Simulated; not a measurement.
# Run report: C3H8F2SSi, molecular dynamics (part 1 of 3)

System: C3H8F2SSi.
Method: UKS CAM-B3LYP-D4/STO-3G.

It belongs to a series of runs on one base structure; here: dynamics from the start. Figures and captions count atoms from 1; the log counts them from 0 in places.

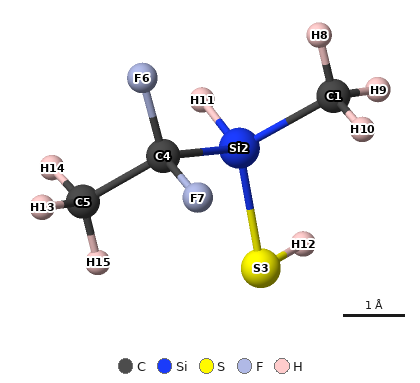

**Figure 1.** The input geometry (ball-and-stick view, seen at a tilt; atoms are numbered from 1 in the order of the input). Bond lengths as drawn: C–C 1.58 Å, C–F 1.41 Å, C–H 1.09 to 1.10 Å, C–Si 1.87 to 1.94 Å, H–S 1.35 Å, H–Si 1.44 Å and S–Si 2.12 Å.

**Results in brief**

```csv
quantity,value
outcome,finished
mean temperature over the second half,92 K
trajectory,"75 steps, 37.5 fs"
ensemble,nve_milne
temperature in the input,200.0 K
time step,0.5 fs
potential energy (last step),−27055.7824 eV
mean-field energy (last step),−27055.4483 eV
largest force (length of the vector) (last step),1.490 eV/Å
hardware,"1 thread of Arm Neoverse V2, 24 GiB of memory available, shared host"
wall time,9.1 min
peak memory,0.25 GiB
```

**Remarks**

So short a trajectory is not equilibrated.

**Input**
```yaml
crystal:
  periodic: [false, false, false]
  atoms:
    - { symbol: C, position_ang: [0.779254, -2.121767, -0.033327] }
    - { symbol: Si, position_ang: [0.733322, -0.253329, -0.039722] }
    - { symbol: S, position_ang: [1.223406, 0.583828, -1.927333] }
    - { symbol: C, position_ang: [-1.060202, 0.343984, 0.39076] }
    - { symbol: C, position_ang: [-1.17006, 1.92097, 0.366938] }
    - { symbol: F, position_ang: [-1.435383, -0.114045, 1.670113] }
    - { symbol: F, position_ang: [-2.000342, -0.182612, -0.517291] }
    - { symbol: H, position_ang: [0.490269, -2.507065, 0.949077] }
    - { symbol: H, position_ang: [1.780068, -2.50114, -0.259311] }
    - { symbol: H, position_ang: [0.088681, -2.537976, -0.772033] }
    - { symbol: H, position_ang: [1.620915, 0.241575, 0.985671] }
    - { symbol: H, position_ang: [2.515319, 0.191451, -1.86836] }
    - { symbol: H, position_ang: [-2.203099, 2.227544, 0.57319] }
    - { symbol: H, position_ang: [-0.511056, 2.354969, 1.12891] }
    - { symbol: H, position_ang: [-0.873093, 2.302814, -0.617881] }
magnetization:
  spin_polarized: true
basis:
  gaussian: { orbitals: STO-3G }
hamiltonian:
  xc: cam_b3lyp
  dispersion: d4
md:
  timestep: 0.5
  n_steps: 75
  ensemble: nve_milne
  temperature: 200.0
  initial_velocities: maxwell_boltzmann
  seed: 475003
```

Launched with:
```bash
dft run input.yaml --threads 1 --pin off --max-ram 2048MiB --backend cpu --events-out ev --progress --plain --runs-dir out
```

**Output**
```
Engine: dft, aarch64-unknown-linux-gnu
Functional definition: CAM-B3LYP
  parameter alpha = 0.19
  parameter beta = 0.46
  parameter omega = 0.33/bohr
  parameter ac = 0.81
  exchange = (1 - alpha - beta)*b88_x + beta*b88_x_sr(omega) + alpha*exact_x + beta*exact_x_lr(omega)
  correlation = (1 - ac)*vwn5_c + ac*lyp_c
732 factors; integrals over basis functions are off by at most 1.6e-5 eV
299 factors; integrals over basis functions are off by at most 5.3e-7 eV
mean field evaluation 1: about -27052.5855 eV, gradient 2.1e1 eV
mean field evaluation 2: about -27053.8910 eV, gradient 1.8e1 eV
mean field evaluation 4: about -27055.7176 eV, gradient 4.3e-1 eV
mean field evaluation 8: about -27055.6520 eV, gradient 8.2e-3 eV
mean field -27055.65198456 eV, -994.2768714529 hartree, gradient 5.0e-5 eV, S^2 0.000000; 0 other end points of the search recorded, 0 dependent functions left out
the calculation of the forces begins
reference -27055.65209121 eV, -994.2768753725 hartree; 37, 37 occupied and 14, 14 virtual orbitals, 732 factors
md step     0: t =     0.00 fs  T =   200.0 K  F+E_penalty+E_count = -27055.98672968 eV  E_kin = 0.336076 eV  conserved = -27055.65065369 eV  (23 SCF iters)
these checks for a lower state are left out or cut short: starts, cluster_reference, orbital_swaps, neighbouring_geometries, increment
732 factors; integrals over basis functions are off by at most 1.6e-5 eV
299 factors; integrals over basis functions are off by at most 5.3e-7 eV
mean field evaluation 16: about -27055.6434 eV, gradient 1.2e-3 eV
mean field -27055.64335657 eV, -994.2765543802 hartree, gradient 2.3e-5 eV, S^2 0.000000; 0 other end points of the search recorded, 0 dependent functions left out
the calculation of the forces begins
reference -27055.64346325 eV, -994.2765583006 hartree; 37, 37 occupied and 14, 14 virtual orbitals, 732 factors
md step     1: t =     0.50 fs  T =   194.9 K  F+E_penalty+E_count = -27055.97798549 eV  E_kin = 0.327463 eV  conserved = -27055.65052248 eV  (22 SCF iters)
[... from here on the SCF iterations and repeated set-up lines of each step are left out, up to the last step ...]
md step     2: t =     1.00 fs  T =   180.7 K  F+E_penalty+E_count = -27055.95433959 eV  E_kin = 0.303701 eV  conserved = -27055.65063874 eV  (22 SCF iters)
md step     3: t =     1.50 fs  T =   161.3 K  F+E_penalty+E_count = -27055.92179708 eV  E_kin = 0.271088 eV  conserved = -27055.65070864 eV  (22 SCF iters)
md step     4: t =     2.00 fs  T =   141.3 K  F+E_penalty+E_count = -27055.88803925 eV  E_kin = 0.237372 eV  conserved = -27055.65066755 eV  (22 SCF iters)
md step     5: t =     2.50 fs  T =   124.4 K  F+E_penalty+E_count = -27055.85965842 eV  E_kin = 0.208993 eV  conserved = -27055.65066502 eV  (22 SCF iters)
md step     6: t =     3.00 fs  T =   112.6 K  F+E_penalty+E_count = -27055.83981971 eV  E_kin = 0.189154 eV  conserved = -27055.65066572 eV  (22 SCF iters)
md step     7: t =     3.50 fs  T =   105.2 K  F+E_penalty+E_count = -27055.82753654 eV  E_kin = 0.176853 eV  conserved = -27055.65068324 eV  (22 SCF iters)
md step     8: t =     4.00 fs  T =   100.2 K  F+E_penalty+E_count = -27055.81908963 eV  E_kin = 0.168407 eV  conserved = -27055.65068261 eV  (22 SCF iters)
md step     9: t =     4.50 fs  T =    95.0 K  F+E_penalty+E_count = -27055.81029870 eV  E_kin = 0.159680 eV  conserved = -27055.65061840 eV  (22 SCF iters)
md step    10: t =     5.00 fs  T =    88.1 K  F+E_penalty+E_count = -27055.79873067 eV  E_kin = 0.148048 eV  conserved = -27055.65068296 eV  (22 SCF iters)
md step    11: t =     5.50 fs  T =    79.9 K  F+E_penalty+E_count = -27055.78493026 eV  E_kin = 0.134243 eV  conserved = -27055.65068694 eV  (22 SCF iters)
md step    12: t =     6.00 fs  T =    72.3 K  F+E_penalty+E_count = -27055.77217957 eV  E_kin = 0.121555 eV  conserved = -27055.65062496 eV  (22 SCF iters)
md step    13: t =     6.50 fs  T =    68.2 K  F+E_penalty+E_count = -27055.76524760 eV  E_kin = 0.114568 eV  conserved = -27055.65067926 eV  (21 SCF iters)
md step    14: t =     7.00 fs  T =    70.0 K  F+E_penalty+E_count = -27055.76837833 eV  E_kin = 0.117697 eV  conserved = -27055.65068132 eV  (21 SCF iters)
md step    15: t =     7.50 fs  T =    79.0 K  F+E_penalty+E_count = -27055.78344189 eV  E_kin = 0.132776 eV  conserved = -27055.65066629 eV  (21 SCF iters)
md step    16: t =     8.00 fs  T =    94.2 K  F+E_penalty+E_count = -27055.80889099 eV  E_kin = 0.158232 eV  conserved = -27055.65065859 eV  (21 SCF iters)
md step    17: t =     8.50 fs  T =   112.5 K  F+E_penalty+E_count = -27055.83974280 eV  E_kin = 0.189083 eV  conserved = -27055.65065936 eV  (21 SCF iters)
md step    18: t =     9.00 fs  T =   129.9 K  F+E_penalty+E_count = -27055.86904135 eV  E_kin = 0.218345 eV  conserved = -27055.65069632 eV  (22 SCF iters)
md step    19: t =     9.50 fs  T =   142.5 K  F+E_penalty+E_count = -27055.89006106 eV  E_kin = 0.239425 eV  conserved = -27055.65063640 eV  (22 SCF iters)
md step    20: t =    10.00 fs  T =   147.5 K  F+E_penalty+E_count = -27055.89843885 eV  E_kin = 0.247793 eV  conserved = -27055.65064589 eV  (22 SCF iters)
md step    21: t =    10.50 fs  T =   144.6 K  F+E_penalty+E_count = -27055.89365011 eV  E_kin = 0.242948 eV  conserved = -27055.65070182 eV  (24 SCF iters)
md step    22: t =    11.00 fs  T =   135.9 K  F+E_penalty+E_count = -27055.87900177 eV  E_kin = 0.228353 eV  conserved = -27055.65064894 eV  (22 SCF iters)
md step    23: t =    11.50 fs  T =   124.7 K  F+E_penalty+E_count = -27055.86027671 eV  E_kin = 0.209616 eV  conserved = -27055.65066100 eV  (22 SCF iters)
md step    24: t =    12.00 fs  T =   114.7 K  F+E_penalty+E_count = -27055.84335591 eV  E_kin = 0.192678 eV  conserved = -27055.65067821 eV  (22 SCF iters)
md step    25: t =    12.50 fs  T =   107.8 K  F+E_penalty+E_count = -27055.83185672 eV  E_kin = 0.181176 eV  conserved = -27055.65068058 eV  (22 SCF iters)
md step    26: t =    13.00 fs  T =   104.4 K  F+E_penalty+E_count = -27055.82612000 eV  E_kin = 0.175445 eV  conserved = -27055.65067463 eV  (22 SCF iters)
md step    27: t =    13.50 fs  T =   102.9 K  F+E_penalty+E_count = -27055.82359280 eV  E_kin = 0.172960 eV  conserved = -27055.65063245 eV  (22 SCF iters)
md step    28: t =    14.00 fs  T =   101.1 K  F+E_penalty+E_count = -27055.82053796 eV  E_kin = 0.169844 eV  conserved = -27055.65069346 eV  (22 SCF iters)
md step    29: t =    14.50 fs  T =    97.3 K  F+E_penalty+E_count = -27055.81411986 eV  E_kin = 0.163446 eV  conserved = -27055.65067354 eV  (22 SCF iters)
md step    30: t =    15.00 fs  T =    91.1 K  F+E_penalty+E_count = -27055.80371998 eV  E_kin = 0.153103 eV  conserved = -27055.65061679 eV  (22 SCF iters)
md step    31: t =    15.50 fs  T =    83.7 K  F+E_penalty+E_count = -27055.79133486 eV  E_kin = 0.140645 eV  conserved = -27055.65069008 eV  (22 SCF iters)
md step    32: t =    16.00 fs  T =    77.5 K  F+E_penalty+E_count = -27055.78083461 eV  E_kin = 0.130160 eV  conserved = -27055.65067501 eV  (22 SCF iters)
md step    33: t =    16.50 fs  T =    74.9 K  F+E_penalty+E_count = -27055.77654183 eV  E_kin = 0.125892 eV  conserved = -27055.65064935 eV  (23 SCF iters)
md step    34: t =    17.00 fs  T =    77.9 K  F+E_penalty+E_count = -27055.78159043 eV  E_kin = 0.130922 eV  conserved = -27055.65066806 eV  (22 SCF iters)
md step    35: t =    17.50 fs  T =    86.7 K  F+E_penalty+E_count = -27055.79640961 eV  E_kin = 0.145741 eV  conserved = -27055.65066903 eV  (22 SCF iters)
md step    36: t =    18.00 fs  T =    99.7 K  F+E_penalty+E_count = -27055.81829323 eV  E_kin = 0.167604 eV  conserved = -27055.65068959 eV  (22 SCF iters)
md step    37: t =    18.50 fs  T =   113.9 K  F+E_penalty+E_count = -27055.84205511 eV  E_kin = 0.191421 eV  conserved = -27055.65063409 eV  (22 SCF iters)
md step    38: t =    19.00 fs  T =   125.5 K  F+E_penalty+E_count = -27055.86156929 eV  E_kin = 0.210913 eV  conserved = -27055.65065623 eV  (22 SCF iters)
md step    39: t =    19.50 fs  T =   131.6 K  F+E_penalty+E_count = -27055.87193033 eV  E_kin = 0.221222 eV  conserved = -27055.65070856 eV  (22 SCF iters)
md step    40: t =    20.00 fs  T =   131.2 K  F+E_penalty+E_count = -27055.87109426 eV  E_kin = 0.220469 eV  conserved = -27055.65062479 eV  (22 SCF iters)
md step    41: t =    20.50 fs  T =   124.9 K  F+E_penalty+E_count = -27055.86051264 eV  E_kin = 0.209856 eV  conserved = -27055.65065659 eV  (21 SCF iters)
md step    42: t =    21.00 fs  T =   115.3 K  F+E_penalty+E_count = -27055.84443933 eV  E_kin = 0.193737 eV  conserved = -27055.65070282 eV  (21 SCF iters)
md step    43: t =    21.50 fs  T =   105.6 K  F+E_penalty+E_count = -27055.82808811 eV  E_kin = 0.177431 eV  conserved = -27055.65065712 eV  (24 SCF iters)
md step    44: t =    22.00 fs  T =    98.2 K  F+E_penalty+E_count = -27055.81563818 eV  E_kin = 0.164974 eV  conserved = -27055.65066436 eV  (21 SCF iters)
md step    45: t =    22.50 fs  T =    94.0 K  F+E_penalty+E_count = -27055.80865035 eV  E_kin = 0.157982 eV  conserved = -27055.65066825 eV  (21 SCF iters)
md step    46: t =    23.00 fs  T =    92.3 K  F+E_penalty+E_count = -27055.80583513 eV  E_kin = 0.155144 eV  conserved = -27055.65069073 eV  (22 SCF iters)
md step    47: t =    23.50 fs  T =    91.4 K  F+E_penalty+E_count = -27055.80420039 eV  E_kin = 0.153540 eV  conserved = -27055.65066041 eV  (22 SCF iters)
md step    48: t =    24.00 fs  T =    89.3 K  F+E_penalty+E_count = -27055.80062640 eV  E_kin = 0.149994 eV  conserved = -27055.65063260 eV  (22 SCF iters)
md step    49: t =    24.50 fs  T =    85.0 K  F+E_penalty+E_count = -27055.79346100 eV  E_kin = 0.142761 eV  conserved = -27055.65069977 eV  (22 SCF iters)
md step    50: t =    25.00 fs  T =    79.0 K  F+E_penalty+E_count = -27055.78335585 eV  E_kin = 0.132694 eV  conserved = -27055.65066170 eV  (22 SCF iters)
md step    51: t =    25.50 fs  T =    72.9 K  F+E_penalty+E_count = -27055.77311236 eV  E_kin = 0.122474 eV  conserved = -27055.65063810 eV  (22 SCF iters)
md step    52: t =    26.00 fs  T =    69.0 K  F+E_penalty+E_count = -27055.76671358 eV  E_kin = 0.116026 eV  conserved = -27055.65068739 eV  (22 SCF iters)
md step    53: t =    26.50 fs  T =    69.6 K  F+E_penalty+E_count = -27055.76768830 eV  E_kin = 0.117015 eV  conserved = -27055.65067314 eV  (22 SCF iters)
md step    54: t =    27.00 fs  T =    75.6 K  F+E_penalty+E_count = -27055.77766082 eV  E_kin = 0.126991 eV  conserved = -27055.65066934 eV  (22 SCF iters)
md step    55: t =    27.50 fs  T =    86.2 K  F+E_penalty+E_count = -27055.79545917 eV  E_kin = 0.144806 eV  conserved = -27055.65065342 eV  (22 SCF iters)
md step    56: t =    28.00 fs  T =    99.1 K  F+E_penalty+E_count = -27055.81721567 eV  E_kin = 0.166539 eV  conserved = -27055.65067625 eV  (22 SCF iters)
md step    57: t =    28.50 fs  T =   111.3 K  F+E_penalty+E_count = -27055.83771956 eV  E_kin = 0.187030 eV  conserved = -27055.65069000 eV  (22 SCF iters)
md step    58: t =    29.00 fs  T =   119.9 K  F+E_penalty+E_count = -27055.85214022 eV  E_kin = 0.201514 eV  conserved = -27055.65062647 eV  (22 SCF iters)
md step    59: t =    29.50 fs  T =   123.1 K  F+E_penalty+E_count = -27055.85758288 eV  E_kin = 0.206908 eV  conserved = -27055.65067474 eV  (22 SCF iters)
md step    60: t =    30.00 fs  T =   120.9 K  F+E_penalty+E_count = -27055.85389440 eV  E_kin = 0.203201 eV  conserved = -27055.65069326 eV  (22 SCF iters)
md step    61: t =    30.50 fs  T =   114.7 K  F+E_penalty+E_count = -27055.84336246 eV  E_kin = 0.192720 eV  conserved = -27055.65064279 eV  (22 SCF iters)
md step    62: t =    31.00 fs  T =   106.5 K  F+E_penalty+E_count = -27055.82969580 eV  E_kin = 0.179022 eV  conserved = -27055.65067401 eV  (22 SCF iters)
md step    63: t =    31.50 fs  T =    98.7 K  F+E_penalty+E_count = -27055.81647520 eV  E_kin = 0.165799 eV  conserved = -27055.65067657 eV  (22 SCF iters)
md step    64: t =    32.00 fs  T =    92.4 K  F+E_penalty+E_count = -27055.80589305 eV  E_kin = 0.155211 eV  conserved = -27055.65068178 eV  (22 SCF iters)
md step    65: t =    32.50 fs  T =    87.9 K  F+E_penalty+E_count = -27055.79828546 eV  E_kin = 0.147624 eV  conserved = -27055.65066152 eV  (24 SCF iters)
md step    66: t =    33.00 fs  T =    84.3 K  F+E_penalty+E_count = -27055.79233214 eV  E_kin = 0.141686 eV  conserved = -27055.65064656 eV  (21 SCF iters)
md step    67: t =    33.50 fs  T =    80.6 K  F+E_penalty+E_count = -27055.78608015 eV  E_kin = 0.135376 eV  conserved = -27055.65070412 eV  (21 SCF iters)
md step    68: t =    34.00 fs  T =    75.8 K  F+E_penalty+E_count = -27055.77809041 eV  E_kin = 0.127439 eV  conserved = -27055.65065107 eV  (21 SCF iters)
md step    69: t =    34.50 fs  T =    70.0 K  F+E_penalty+E_count = -27055.76821219 eV  E_kin = 0.117575 eV  conserved = -27055.65063678 eV  (21 SCF iters)
md step    70: t =    35.00 fs  T =    63.8 K  F+E_penalty+E_count = -27055.75789720 eV  E_kin = 0.107198 eV  conserved = -27055.65069913 eV  (21 SCF iters)
md step    71: t =    35.50 fs  T =    59.0 K  F+E_penalty+E_count = -27055.74977694 eV  E_kin = 0.099118 eV  conserved = -27055.65065923 eV  (22 SCF iters)
md step    72: t =    36.00 fs  T =    57.2 K  F+E_penalty+E_count = -27055.74684670 eV  E_kin = 0.096192 eV  conserved = -27055.65065518 eV  (22 SCF iters)
md step    73: t =    36.50 fs  T =    59.9 K  F+E_penalty+E_count = -27055.75133969 eV  E_kin = 0.100670 eV  conserved = -27055.65066983 eV  (22 SCF iters)
md step    74: t =    37.00 fs  T =    67.3 K  F+E_penalty+E_count = -27055.76368744 eV  E_kin = 0.113011 eV  conserved = -27055.65067605 eV  (22 SCF iters)
these checks for a lower state are left out or cut short: starts, cluster_reference, orbital_swaps, neighbouring_geometries, increment
732 factors; integrals over basis functions are off by at most 1.6e-5 eV
299 factors; integrals over basis functions are off by at most 5.8e-7 eV
mean field -27055.44821211 eV, -994.2693829537 hartree, gradient 8.2e-6 eV, S^2 0.000000; 0 other end points of the search recorded, 0 dependent functions left out
the calculation of the forces begins
reference -27055.44831920 eV, -994.2693868892 hartree; 37, 37 occupied and 14, 14 virtual orbitals, 732 factors
732 factors; integrals over basis functions are off by at most 1.6e-5 eV
299 factors; integrals over basis functions are off by at most 5.8e-7 eV
mean field evaluation 512: about -27055.5158 eV, gradient 4.3e-1 eV
mean field -27055.44821211 eV, -994.2693829537 hartree, gradient 8.2e-6 eV, S^2 0.000000; 1 other end points of the search recorded, 0 dependent functions left out
the calculation of the forces begins
reference -27055.44831920 eV, -994.2693868892 hartree; 37, 37 occupied and 14, 14 virtual orbitals, 732 factors
md step    75: t =    37.50 fs  T =    78.3 K  F+E_penalty+E_count = -27055.78224671 eV  E_kin = 0.131568 eV  conserved = -27055.65067859 eV  (24 SCF iters)
```

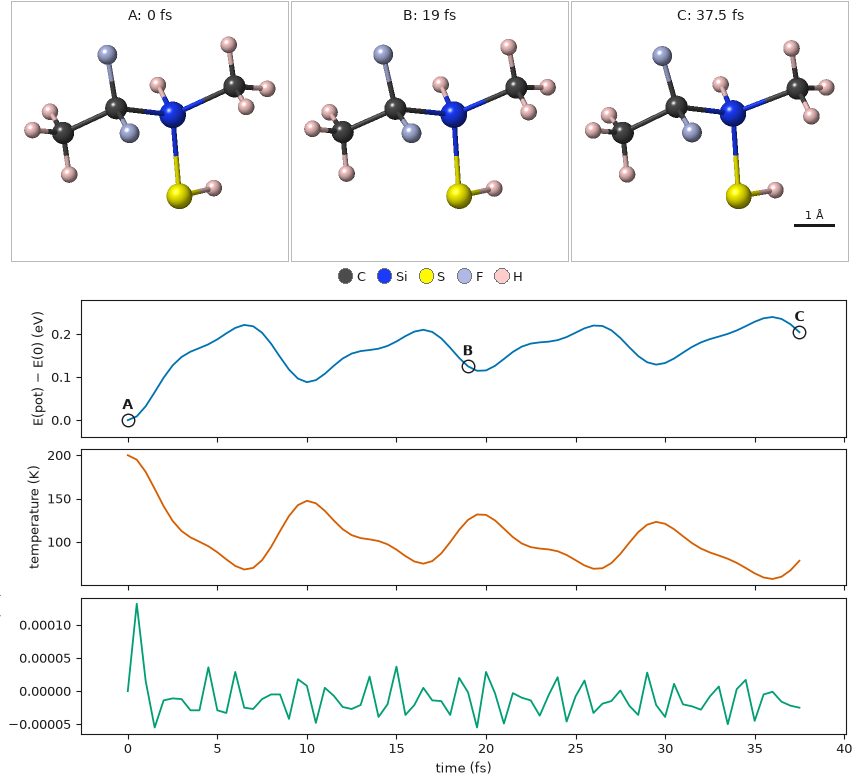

**Figure 2.** Frames of the molecular dynamics (ball-and-stick, seen at a tilt) above the curves, on which the letters mark them. The trajectory kept here has 76 frames over 37.5 fs. The temperature starts at 200 K, ranges from 57 to 200 K and averages 92 K over the second half. The potential energy ends 0.204 eV above its first value. The conserved quantity stays within 0.00019 eV. After an unweighted best fit of the last frame on the first, the root-mean-square displacement is 0.11 Å, and H10 has moved furthest (0.24 Å).

```
Total energy: -27055.78235379 eV, -994.2816624340 hartree
Atom 0 at     0.817592    -2.170133    -0.120097 Å, force    -0.103897     0.749858     0.196912 eV/Å
Atom 1 at     0.736182    -0.277042    -0.014613 Å, force     0.701690    -0.358968    -0.540033 eV/Å
Atom 2 at     1.191656     0.590223    -1.929014 Å, force    -0.016440    -0.146562     0.420102 eV/Å
Atom 3 at    -1.029990     0.328912     0.426311 Å, force    -0.311846     1.422466    -0.314754 eV/Å
Atom 4 at    -1.172295     1.924748     0.375070 Å, force     0.608791    -0.208161    -1.016652 eV/Å
Atom 5 at    -1.522094    -0.015241     1.679867 Å, force     0.095217    -0.666579     0.826287 eV/Å
Atom 6 at    -1.916420    -0.218580    -0.508608 Å, force    -0.422858    -0.222446    -0.437379 eV/Å
Atom 7 at     0.367229    -2.607304     0.800665 Å, force     0.450512     0.027583    -0.786704 eV/Å
Atom 8 at     1.890026    -2.442153    -0.205886 Å, force    -0.736596    -0.261263     0.088289 eV/Å
Atom 9 at     0.265560    -2.507463    -1.021515 Å, force     0.368409    -0.073302     0.636100 eV/Å
```
